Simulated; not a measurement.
# Hf₂CS₂ MXene bilayer from above and from the side

Hf₂CS₂ MXene bilayer; a = 3.408 Å in the plane. This is the relaxed structure, by PBE with D3(BJ) dispersion.

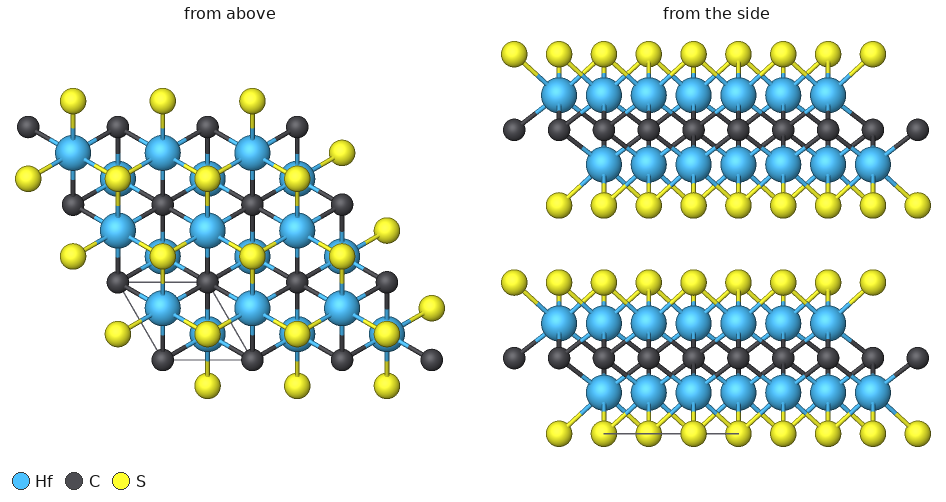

Two layers lie on one another. The gap between them, from the highest nuclei of one to the lowest of the next, measures 2.93 Å, and no bonds cross it. The closest atoms on its two sides are 3.53 Å apart. Each Hf has three S and three C neighbours, 2.37–2.51 Å away, at the corners of a distorted octahedron. Seen from above, the upper and lower neighbours of Hf show at different places, turned by about 60°, which tells the octahedron from a prism.

Cost of the run (cell relaxation, PBE-D3(BJ), Hf2CS2, 10 atoms, k-mesh 12×12×1, cutoff 420 eV): 1.8 min of wall time on 4 threads of Intel Xeon 6975P-C (Granite Rapids), shared host.
